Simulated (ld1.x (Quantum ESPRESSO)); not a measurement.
# Pseudopotential generation for neodymium: PAW, PBE

Task: generate the file, and judge it by its errors in other configurations, its logarithmic derivatives, its ghosts and its cutoff.

Program: ld1.x (Quantum ESPRESSO) 7.5. Reference atom: PBE, scalar-relativistic, spherical and spin-unpolarised. All values are calculated.

## (1) Settings

Typed settings, in words:

* element: neodymium (Nd, Z = 60)
* type: PAW
* frozen core: [Kr] 4d10
* valence charge: 14
* reference configuration: 4f4 5s2 5p6 5d0 6s2 6p0
* partial waves: 5s (bound): rcut 1.90, rcutus 2.05 bohr; 6s (bound): rcut 1.90, rcutus 2.05 bohr; 5p (bound): rcut 2.25, rcutus 2.55 bohr; 6p (bound, empty): rcut 2.25, rcutus 2.55 bohr; 5d (bound, empty): rcut 3.40, rcutus 4.35 bohr; 5d channel at 1.15 Ry: rcut 3.40, rcutus 4.35 bohr; 4f (bound): rcut 1.95, rcutus 2.05 bohr; 4f channel at 0.2 Ry: rcut 1.95, rcutus 2.05 bohr
* local potential: all-electron potential smoothed inside 2.20 bohr (lloc = -1)
* core correction: Bessel-smoothed model core inside 2.00 bohr
* augmentation charge: BG, radius 2.15 bohr

An earlier all-electron run gives the scale for the radii.

All-electron outer shells of the reference configuration (PBE, scalar-relativistic, ld1.x):

| shell | level (eV) | outermost node (bohr) | outermost maximum (bohr) |
| --- | --- | --- | --- |
| 4p | -225.97 | 0.32 | 0.59 |
| 4d | -116.67 | 0.29 | 0.62 |
| 5s | -40.46 | 0.72 | 1.32 |
| 5p | -22.09 | 0.77 | 1.50 |
| 6s | -3.50 | 1.77 | 3.78 |
| 5d | -1.92 | 0.88 | 2.24 |
| 4f | -1.75 | – | 0.67 |
| 6p | -1.23 | 2.14 | 5.04 |

## (2) Generation

Nd.in reads:

```
 &input
   title='Nd', zed=60., rel=1, dft='PBE', iswitch=3,
   config='[Xe] 4f4 5d0 6s2 6p0',
   nld=4, rlderiv=4.70, eminld=-5.0, emaxld=5.0, deld=0.02
 /
 &inputp
   pseudotype=3, lpaw=.true., tm=.true., lloc=-1, rcloc=2.20,
   nlcc=.true., new_core_ps=.true., rcore=2.00,
   which_augfun='BG', rmatch_augfun=2.15,
   file_pseudopw='Nd.UPF', file_wfcaegen='ae.wfc', file_wfcncgen='nc.wfc', file_beta='beta', file_chi='chi', file_wfcusgen='us.wfc'
 /
8
5S  1  0   2.00   0.00  1.90  2.05  0.0
6S  2  0   2.00   0.00  1.90  2.05  0.0
5P  2  1   6.00   0.00  2.25  2.55  0.0
6P  3  1   0.00   0.00  2.25  2.55  0.0
5D  3  2   0.00   0.00  3.40  4.35  0.0
5D  3  2   0.00   1.15  3.40  4.35  0.0
4F  4  3   4.00   0.00  1.95  2.05  0.0
4F  4  3   0.00   0.20  1.95  2.05  0.0
 &test
   configts(1)='4f4 5s2 5p6 5d0 6s2 6p0'
 /
```

Run with:

```sh
$ ld1.x < Nd.in > Nd.out
```

What the program wrote to Nd.out (without the banner and most projector matrices):

```text
     Program LD1 v.7.5
     --------------------------- All-electron run ----------------------------

     Nd
     scalar relativistic calculation

     atomic number is 60.00
     dft =PBE   lsd =0 sic =0 latt =0  beta=0.20 tr2=1.0E-14
     Exchange-correlation= PBE
                           (   1   4   3   4   0   0   0)
     mesh =1257 r(mesh) = 100.04854 a.u. xmin = -7.00 dx = 0.01250
     1 Ry =  13.60569312 eV, c = 137.03599908

     n l     nl                  e(Ry)          e(Ha)          e(eV)
     1 0     1S 1( 2.00)     -3190.1189     -1595.0594    -43403.7785
     2 0     2S 1( 2.00)      -515.9784      -257.9892     -7020.2431
     2 1     2P 1( 6.00)      -461.2298      -230.6149     -6275.3515
     3 0     3S 1( 2.00)      -111.9436       -55.9718     -1523.0700
     3 1     3P 1( 6.00)       -94.6801       -47.3401     -1288.1884
     4 0     4S 1( 2.00)       -22.2614       -11.1307      -302.8824
     4 1     4P 1( 6.00)       -16.6084        -8.3042      -225.9694
     3 2     3D 1(10.00)       -70.7413       -35.3706      -962.4844
     5 0     5S 1( 2.00)        -2.9740        -1.4870       -40.4628
     5 1     5P 1( 6.00)        -1.6235        -0.8117       -22.0885
     4 2     4D 1(10.00)        -8.5754        -4.2877      -116.6739
     4 3     4F 1( 4.00)        -0.1287        -0.0644        -1.7511
     5 2     5D 1( 0.00)        -0.1409        -0.0705        -1.9173
     6 0     6S 1( 2.00)        -0.2574        -0.1287        -3.5017
     6 1     6P 1( 0.00)        -0.0905        -0.0453        -1.2318

     final scf error:  2.0E-15 reached in  33 iterations

     Etot =  -19247.976099 Ry,   -9623.988049 Ha, -261882.056035 eV

     Ekin =   20487.125564 Ry,   10243.562782 Ha,  278741.543393 eV
     Encl =  -46749.361189 Ry,  -23374.680594 Ha, -636057.462031 eV
     Eh   =    7458.516287 Ry,    3729.258143 Ha,  101478.283748 eV
     Exc  =    -444.256760 Ry,    -222.128380 Ha,   -6044.421145 eV

     normalization and overlap integrals

     s(1S/1S) =  1.000000  <r> =   0.0236  <r2> =    0.0008  r(max) =   0.0151
     s(2S/2S) =  1.000000  <r> =   0.1010  <r2> =    0.0120  r(max) =   0.0857
     s(2P/2P) =  1.000000  <r> =   0.0888  <r2> =    0.0096  r(max) =   0.0693
     s(3S/3S) =  1.000000  <r> =   0.2663  <r2> =    0.0810  r(max) =   0.2449
     s(3P/3P) =  1.000000  <r> =   0.2645  <r2> =    0.0811  r(max) =   0.2389
     s(4S/4S) =  1.000000  <r> =   0.6073  <r2> =    0.4161  r(max) =   0.5659
     s(4P/4P) =  1.000000  <r> =   0.6431  <r2> =    0.4703  r(max) =   0.5875
     s(3D/3D) =  1.000000  <r> =   0.2417  <r2> =    0.0688  r(max) =   0.1956
     s(5S/5S) =  1.000000  <r> =   1.4729  <r2> =    2.4409  r(max) =   1.3240
     s(5P/5P) =  1.000000  <r> =   1.7289  <r2> =    3.3995  r(max) =   1.5003
     s(4D/4D) =  1.000000  <r> =   0.7070  <r2> =    0.5802  r(max) =   0.6176
     s(4F/4F) =  1.000001  <r> =   1.1296  <r2> =    1.8440  r(max) =   0.6657
     s(5D/5D) =  1.000000  <r> =   3.3226  <r2> =   13.7749  r(max) =   2.2382
     s(6S/6S) =  1.000000  <r> =   4.4360  <r2> =   22.3352  r(max) =   3.7835
     s(6P/6P) =  1.000000  <r> =   6.1391  <r2> =   43.2793  r(max) =   5.0438

     ------------------------ End of All-electron run ------------------------

     --------------------- Generating PAW atomic setup --------------------

      Generating local potential from pseudized AE potential:
      Matching radius rcloc =   2.2000

      Local pseudo, rcloc= 2.183 Estimated cut-off energy=     5.27 Ry

      Computing core charge for nlcc:

       r > 2.00 : true rho core
      Core charge pseudized with two Bessel functions
      Integrated core pseudo-charge :   0.83
      Wfc-us  5S rcutus= 2.025  Estimated cut-off energy=    12.88 Ry
      Wfc-us  6S rcutus= 2.025  Estimated cut-off energy=    24.08 Ry
      Wfc-us  5P rcutus= 2.536  Estimated cut-off energy=    13.11 Ry
      Wfc-us  6P rcutus= 2.536  Estimated cut-off energy=    23.54 Ry
      Wfc-us  5D rcutus= 4.396  Estimated cut-off energy=     6.01 Ry
      Wfc-us  5D rcutus= 4.396  Estimated cut-off energy=     6.14 Ry
      Wfc-us  4F rcutus= 2.025  Estimated cut-off energy=    38.89 Ry
      Wfc-us  4F rcutus= 2.025  Estimated cut-off energy=    52.26 Ry

     Required augmentation: BG   radius:    2.150000
     Message from routine us2paw:
     WARNING: using Bloechl style augmentation functions is not a good idea, as analytical overlap are not implemented in pwscf: use BESSEL or GAUSS instead.
     Message from routine us2paw:
     WARNING: using Bloechl style augmentation functions is not a good idea, as analytical overlap are not implemented in pwscf: use BESSEL or GAUSS instead.
     Message from routine us2paw:
     WARNING: using Bloechl style augmentation functions is not a good idea, as analytical overlap are not implemented in pwscf: use BESSEL or GAUSS instead.
     Message from routine us2paw:
     WARNING: using Bloechl style augmentation functions is not a good idea, as analytical overlap are not implemented in pwscf: use BESSEL or GAUSS instead.
     [... 1 repeated line left out ...]
     WARNING: using Bloechl style augmentation functions is not a good idea, as analytical overlap are not implemented in pwscf: use BESSEL or GAUSS instead.
     [... 1 repeated line left out ...]
     WARNING: using Bloechl style augmentation functions is not a good idea, as analytical overlap are not implemented in pwscf: use BESSEL or GAUSS instead.
     [... 1 repeated line left out ...]
     WARNING: using Bloechl style augmentation functions is not a good idea, as analytical overlap are not implemented in pwscf: use BESSEL or GAUSS instead.
     [... 1 repeated line left out ...]
     WARNING: using Bloechl style augmentation functions is not a good idea, as analytical overlap are not implemented in pwscf: use BESSEL or GAUSS instead.
     [... 1 repeated line left out ...]
     WARNING: using Bloechl style augmentation functions is not a good idea, as analytical overlap are not implemented in pwscf: use BESSEL or GAUSS instead.
     [... 1 repeated line left out ...]
     WARNING: using Bloechl style augmentation functions is not a good idea, as analytical overlap are not implemented in pwscf: use BESSEL or GAUSS instead.
     [... 1 repeated line left out ...]
     WARNING: using Bloechl style augmentation functions is not a good idea, as analytical overlap are not implemented in pwscf: use BESSEL or GAUSS instead.
     [... 1 repeated line left out ...]
     WARNING: using Bloechl style augmentation functions is not a good idea, as analytical overlap are not implemented in pwscf: use BESSEL or GAUSS instead.
     [... 1 repeated line left out ...]
     WARNING: using Bloechl style augmentation functions is not a good idea, as analytical overlap are not implemented in pwscf: use BESSEL or GAUSS instead.
     [... 1 repeated line left out ...]
     WARNING: using Bloechl style augmentation functions is not a good idea, as analytical overlap are not implemented in pwscf: use BESSEL or GAUSS instead.
     [... 1 repeated line left out ...]
     WARNING: using Bloechl style augmentation functions is not a good idea, as analytical overlap are not implemented in pwscf: use BESSEL or GAUSS instead.
     [... 1 repeated line left out ...]
     WARNING: using Bloechl style augmentation functions is not a good idea, as analytical overlap are not implemented in pwscf: use BESSEL or GAUSS instead.
     [... 1 repeated line left out ...]
     WARNING: using Bloechl style augmentation functions is not a good idea, as analytical overlap are not implemented in pwscf: use BESSEL or GAUSS instead.
     [... 1 repeated line left out ...]
     WARNING: using Bloechl style augmentation functions is not a good idea, as analytical overlap are not implemented in pwscf: use BESSEL or GAUSS instead.
     [... 1 repeated line left out ...]
     WARNING: using Bloechl style augmentation functions is not a good idea, as analytical overlap are not implemented in pwscf: use BESSEL or GAUSS instead.
     [... 1 repeated line left out ...]
     WARNING: using Bloechl style augmentation functions is not a good idea, as analytical overlap are not implemented in pwscf: use BESSEL or GAUSS instead.
     [... 1 repeated line left out ...]
     WARNING: using Bloechl style augmentation functions is not a good idea, as analytical overlap are not implemented in pwscf: use BESSEL or GAUSS instead.
     [... 1 repeated line left out ...]
     WARNING: using Bloechl style augmentation functions is not a good idea, as analytical overlap are not implemented in pwscf: use BESSEL or GAUSS instead.
     [... 1 repeated line left out ...]
     WARNING: using Bloechl style augmentation functions is not a good idea, as analytical overlap are not implemented in pwscf: use BESSEL or GAUSS instead.
     [... 1 repeated line left out ...]
     WARNING: using Bloechl style augmentation functions is not a good idea, as analytical overlap are not implemented in pwscf: use BESSEL or GAUSS instead.
     [... 1 repeated line left out ...]
     WARNING: using Bloechl style augmentation functions is not a good idea, as analytical overlap are not implemented in pwscf: use BESSEL or GAUSS instead.
     [... 1 repeated line left out ...]
     WARNING: using Bloechl style augmentation functions is not a good idea, as analytical overlap are not implemented in pwscf: use BESSEL or GAUSS instead.
     [... 1 repeated line left out ...]
     WARNING: using Bloechl style augmentation functions is not a good idea, as analytical overlap are not implemented in pwscf: use BESSEL or GAUSS instead.
     [... 1 repeated line left out ...]
     WARNING: using Bloechl style augmentation functions is not a good idea, as analytical overlap are not implemented in pwscf: use BESSEL or GAUSS instead.
     [... 1 repeated line left out ...]
     WARNING: using Bloechl style augmentation functions is not a good idea, as analytical overlap are not implemented in pwscf: use BESSEL or GAUSS instead.
     [... 1 repeated line left out ...]
     WARNING: using Bloechl style augmentation functions is not a good idea, as analytical overlap are not implemented in pwscf: use BESSEL or GAUSS instead.
     Gaussians generated with zeta:     7.308849

     Estimated PAW energy = -536.963303 Ryd

     The PAW screened D coefficients
     6.53717     1.99135     0.00000     0.00000     0.00000     0.00000
     0.00000     0.00000
     1.99135     0.61440     0.00000     0.00000     0.00000     0.00000
     0.00000     0.00000
     0.00000     0.00000     0.71829     0.45096     0.00000     0.00000
     0.00000     0.00000
     0.00000     0.00000     0.45096     0.14936     0.00000     0.00000
     0.00000     0.00000
     0.00000     0.00000     0.00000     0.00000    -0.09824     0.02833
     0.00000     0.00000
     0.00000     0.00000     0.00000     0.00000     0.02833     0.17207
     0.00000     0.00000
     0.00000     0.00000     0.00000     0.00000     0.00000     0.00000
    -0.93462    -0.46382
     0.00000     0.00000     0.00000     0.00000     0.00000     0.00000
    -0.46382    -0.24140

     The PAW descreened D coefficients (US)
    -3.23235    -1.00608     0.00000     0.00000     0.00000     0.00000
     0.00000     0.00000
    -1.00608    -0.33637     0.00000     0.00000     0.00000     0.00000
     0.00000     0.00000
     0.00000     0.00000     0.51527    -0.76854     0.00000     0.00000
     0.00000     0.00000
     0.00000     0.00000    -0.76854    -0.53574     0.00000     0.00000
     0.00000     0.00000
     0.00000     0.00000     0.00000     0.00000     5.75790     3.95551
     0.00000     0.00000
     0.00000     0.00000     0.00000     0.00000     3.95551     1.46723
     0.00000     0.00000
     0.00000     0.00000     0.00000     0.00000     0.00000     0.00000
     8.54673     4.75915
     0.00000     0.00000     0.00000     0.00000     0.00000     0.00000
     4.75915     2.65221

     ------------------- End of pseudopotential generation -------------------

     [... the all-electron block is printed once more ...]


     Computing logarithmic derivative in   4.70876
     Computing logarithmic derivative in   4.70876
     Computing the partial wave expansion
     R is outside the sphere for l=    0 j= 0.00
     R is outside the sphere for l=    0 j= 0.00
     R is outside the sphere for l=    1 j= 0.00
     R is outside the sphere for l=    1 j= 0.00
     R is outside the sphere for l=    2 j= 0.00
     R is outside the sphere for l=    2 j= 0.00
     R is outside the sphere for l=    3 j= 0.00
     R is outside the sphere for l=    3 j= 0.00

     ---------------------- Testing the pseudopotential ----------------------

     Nd
     scalar relativistic calculation

     atomic number is 60.00   valence charge is 14.00
     dft = SLA  PW   PBX  PBC   lsd =0 sic =0 latt =0  beta=0.20 tr2=1.0E-14
     mesh =1257 r(mesh) = 100.04854 xmin = -7.00 dx = 0.01250

     n l     nl             e AE (Ry)        e PS (Ry)    De AE-PS (Ry)
     4 3     4F   1( 4.00)       -0.12871       -0.12867       -0.00004
     1 0     5S   1( 2.00)       -2.97396       -2.97410        0.00014
     2 1     5P   1( 6.00)       -1.62347       -1.62354        0.00006
     3 2     5D   1( 0.00)       -0.14092       -0.14093        0.00001
     2 0     6S   1( 2.00)       -0.25737       -0.25741        0.00004
     3 1     6P   1( 0.00)       -0.09054       -0.09057        0.00003

     eps = 2.2E-15  iter = 20

     Etot =  -19247.976099 Ry,   -9623.988049 Ha, -261882.056035 eV
     Etotps =  -536.963306 Ry,    -268.481653 Ha,   -7305.757965 eV

     Ekin =     221.090203 Ry,     110.545102 Ha,    3008.085461 eV
     Encl =    -415.060786 Ry,    -207.530393 Ha,   -5647.189683 eV
     Ehrt =     101.264051 Ry,      50.632025 Ha,    1377.767602 eV
     Ecxc =    -444.256775 Ry,    -222.128387 Ha,   -6044.421345 eV
     (Ecc =      -0.590126 Ry,      -0.295063 Ha,      -8.029069 eV)

     ---------------------- End of pseudopotential test ----------------------
```

It took 2 s on 1 thread of Neoverse-V2, shared host. This counts the later configuration tests of the new file too.

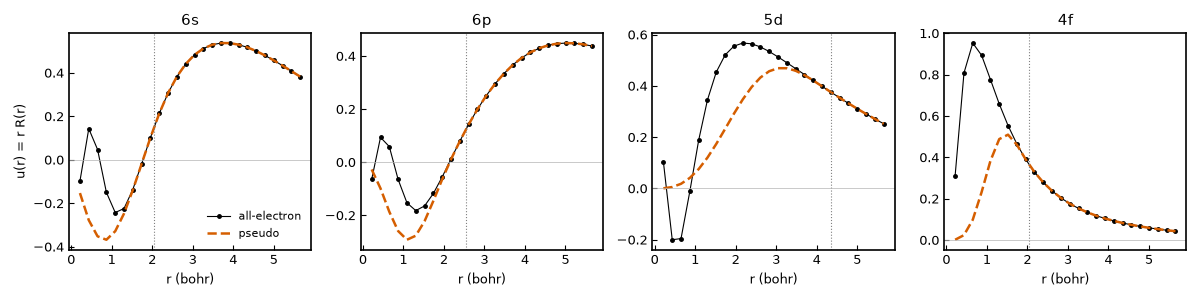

All-electron and pseudo partial waves (6s, 6p, 5d, 4f), with the matching radii dotted. The curves join 26 sampled radii, too few to resolve the innermost nodes.

(Part 1 of 2 ends here.)
